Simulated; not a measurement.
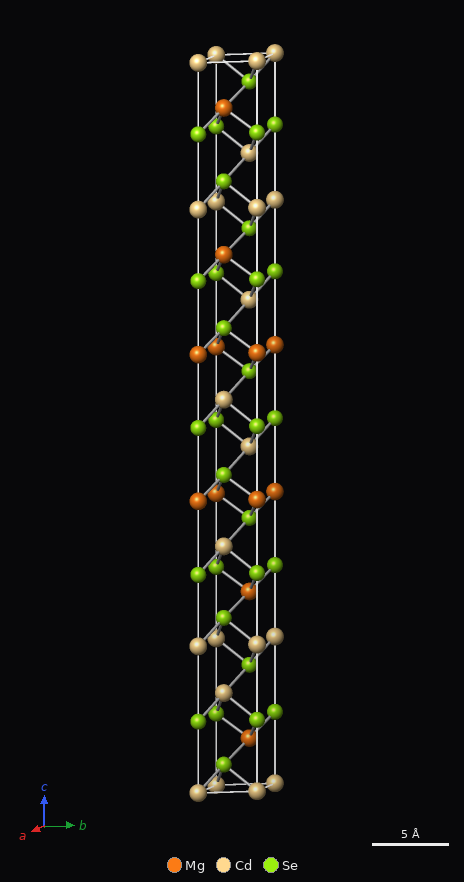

Structure drawing (ball-and-stick), viewed slightly off an axis. The frame is the conventional unit cell; atoms at its boundary are shown with their periodic copies.

Mg2Cd3Se5, space group R-3m (No. 166), a = 3.997 Å, b = 3.997 Å, c = 48.941 Å, α = 90.00°, β = 90.00°, γ = 120.00°. The model was built from a structure type filled with these elements by a generator (whether the compound takes this form wasn't checked). Earlier steps of the study, as a rule a relaxation of our own, may have changed the cell and positions, so they can lie some per cent off the listed ones. A calculation with the program used it as input.

This one geometry was computed with an electronic-structure code (DFT, plane waves, PAW) at three levels of theory: PBE, r2SCAN and LDA.

### Which level gives the highest pressure at this volume, and what does that say about its equilibrium volume?

Highest: PBE (0.0 GPa), which points to the largest equilibrium volume. Lowest, with the smallest volume: LDA (-5.0 GPa). Levels within 0.5 GPa of each other can't be told apart.

### How does the band gap change with the level of theory?

LDA: a gap of 0.10 eV, indirect; PBE: a gap of 0.31 eV, indirect; r2SCAN: a gap of 0.82 eV, indirect.

### Collect the results in a table.

| level | cutoff (eV) | k-mesh of the run's cell | gap (eV) | pressure (GPa) |
| --- | --- | --- | --- | --- |
| PBE | 420 | 12×12×12 | 0.31 | 0.0 |
| r2SCAN | 500 | 12×12×12 | 0.82 | -1.6 |
| LDA | 420 | 12×12×12 | 0.10 | -5.0 |

Gaps are taken on the k-mesh, the band path or extra points of each run.

Wall time of the runs with 10 atoms in the input: PBE single point, 7.4 min; LDA single point, 8.1 min; r2SCAN single point, 15 min. They ran on 4 threads of Intel Xeon at 2.5 GHz (Skylake/Cascade Lake). Launch command: `dft run input.yaml --threads 4 --pin off --max-ram 8192MiB --backend cpu --events-out ev --progress --plain --runs-dir out`. The times give a sense of scale, and aren't a controlled comparison. The hosts were shared with other jobs. The program was a development build.
